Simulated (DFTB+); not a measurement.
**Energy and gradient calculation, with input and output: C₂H₁₂N₂Si₂**

System: C₂H₁₂N₂Si₂, SMILES CN([SiH3])[SiH](C)N.
Method: GFN1-xTB, R-SCC, dispersion built in (DFTB+ 25.1).

The geometry: force field.

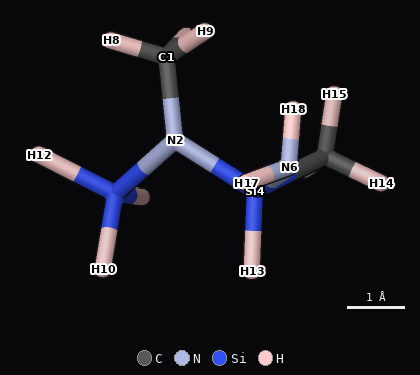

The input geometry (stick view, seen at a tilt; atoms are numbered from 1 in the order of the input). Bond lengths as drawn: C–H 1.05 to 1.17 Å, C–N 1.49 Å, C–Si 1.91 Å, H–N 1.03 Å, H–Si 1.43 to 1.52 Å and N–Si 1.67 to 1.72 Å.

## Summary

```json
{"quantity": "outcome", "value": "converged"}
{"quantity": "Mermin free energy", "value": "−20.857081 hartree"}
{"quantity": "basis functions", "value": "58"}
{"quantity": "largest force", "value": "3.239 eV/Å"}
{"quantity": "HOMO", "value": "−10.36 eV"}
{"quantity": "LUMO", "value": "−5.55 eV"}
{"quantity": "dipole moment", "value": "1.99 D"}
{"quantity": "hardware", "value": "1 thread of Intel Xeon @ 2.90GHz (Ice Lake), 32 GiB of memory available, shared host"}
{"quantity": "peak memory", "value": "0.071 GiB"}
```

## Remarks

Settings noted for this run: mixer_damping.

## Input (dftb_in.hsd)
```
# GFN1-XTB energy and gradient
Geometry {
  TypeNames {
    "C" "N" "Si" "H"
  }
  TypesAndCoordinates [Angstrom] {
    1 0.074300 -1.465000 1.130900
    2 0.626100 -0.264900 0.451300
    3 1.965100 -0.477500 -0.583400
    3 -0.210000 1.010000 -0.240800
    1 -1.644200 0.400200 -1.337500
    2 -0.874000 1.741000 1.172400
    4 -0.452800 -2.084400 0.412600
    4 0.820300 -1.990000 1.649400
    4 -0.704200 -1.098100 1.916600
    4 2.809100 0.761700 -0.622600
    4 1.529000 -0.934800 -1.883300
    4 2.844400 -1.541300 0.050100
    4 0.500200 2.057800 -0.900800
    4 -2.298700 1.250400 -1.640900
    4 -2.299000 -0.318200 -0.796700
    4 -1.253900 -0.059500 -2.194900
    4 -0.055700 1.968300 1.754000
    4 -1.413500 1.055600 1.715300
  }
}
Hamiltonian = xTB {
  Method = "GFN1-xTB"
  MaxSCCIterations = 100
  Mixer = Anderson {
    MixingParameter = 0.2
  }
}
Analysis {
  PrintForces = Yes
}
Options {
  WriteResultsTag = Yes
}
ParserOptions {
  ParserVersion = 14
}
```

Command:
```bash
dftb+ > dftb.out
```

## What the program printed
```
|  DFTB+ development version (commit: a23bfb2)

Reading input file 'dftb_in.hsd'
Parser version: 14

--------------------------------------------------------------------------------

Processed input in HSD format written to 'dftb_pin.hsd'

Starting initialization...
--------------------------------------------------------------------------------
OpenMP threads:              1
Chosen random seed:          1529892042
Current stacksize:           unlimited
Mode:                        Static calculation
Self consistent charges:     Yes
SCC-tolerance:                 0.100000E-04
Max. scc iterations:                    100
Shell resolved Hubbard:      Yes
Spin polarisation:           No
Nr. of up electrons:            19.000000
Nr. of down electrons:          19.000000
Periodic boundaries:         No
Electronic solver:           Relatively robust
Mixer:                       Anderson mixer
Mixing parameter:                  0.200000
Nr. of chrg. vectors to mix:              4
Max. SCC-cycles:                        100
tblite library version:      0.3.0
-> parametrization:          GFN1-xTB
-> repulsion:                Yes
-> dispersion:               Yes
-> halogen bonding:          Yes
-> electrostatics:           Yes
   -> isotropic:             Yes
   -> anisotropic:           No
   -> third-order:           Yes
Electronic temperature:              0.950045E-03 H      0.258520E-01 eV
Initial charges:             Set automatically (system chrg:   0.000E+00)
Included shells:             C:  s, p
                             N:  s, p
                            Si:  s, p, d
                             H:  s, s2
Extra options:
                             Mulliken analysis
                             Force calculation
Force type                   original

--------------------------------------------------------------------------------

***  Geometry step: 0

 iSCC Total electronic   Diff electronic      SCC error
    1   -0.20958076E+02    0.00000000E+00    0.14382372E+01
    2   -0.20962989E+02   -0.20958076E+02    0.14177959E+01
    3   -0.20879838E+02   -0.49135087E-02    0.85887722E+00
    4   -0.21016633E+02    0.83151098E-01    0.58086029E+00
    5   -0.20860622E+02   -0.13679469E+00    0.98814956E+00
    6   -0.21083635E+02    0.15601055E+00    0.11351350E+00
    7   -0.21087461E+02   -0.22301222E+00    0.59020313E-01
    8   -0.21089144E+02   -0.38267065E-02    0.13045130E-01
    9   -0.21089162E+02   -0.16825948E-02    0.95821808E-02
   10   -0.21089167E+02   -0.17937296E-04    0.46251706E-02
   11   -0.21089169E+02   -0.54816910E-05    0.26916204E-02
   12   -0.21089169E+02   -0.11857981E-05    0.60137231E-03
   13   -0.21089169E+02   -0.43865085E-06    0.24279634E-03
   14   -0.21089169E+02   -0.56908533E-07    0.11004351E-03
   15   -0.21089169E+02   -0.22285256E-07    0.65437678E-04
   16   -0.21089169E+02   -0.15343140E-08    0.53768009E-04
   17   -0.21089169E+02   -0.30370728E-09    0.34820403E-04
   18   -0.21089169E+02   -0.43957726E-10    0.15424899E-04
   19   -0.21089169E+02   -0.55614180E-10    0.99813869E-05

Total Energy:                      -20.8570811023 H         -567.5501 eV
Extrapolated to 0K:                -20.8570811023 H         -567.5501 eV
Total Mermin free energy:          -20.8570811023 H         -567.5501 eV
Force related energy:              -20.8570811023 H         -567.5501 eV

--------------------------------------------------------------------------------
--------------------------------------------------------------------------------
SCC                                    +       0.03 ( 66.7%)       0.03 ( 66.7%)
--------------------------------------------------------------------------------
Missing                                +       0.01 ( 33.3%)       0.01 ( 33.3%)
Total                                  =       0.04 (100.0%)       0.04 (100.0%)
--------------------------------------------------------------------------------
```

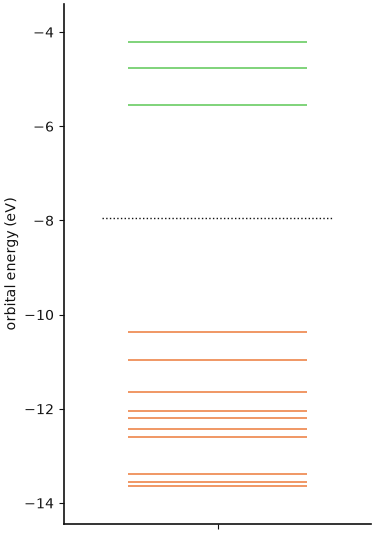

Orbital energies near the frontier; the dotted line parts filled from empty levels, and levels within 0.02 eV of each other stand side by side. Highest filled −10.36 eV, lowest empty −5.55 eV, 4.81 eV apart.

Timing: the DFTB+ run behind this (18 atoms in its input) needed 0.08 s of wall time on one thread of Intel Xeon Platinum 8375C (Ice Lake). The machine was shared, so the time is rough.
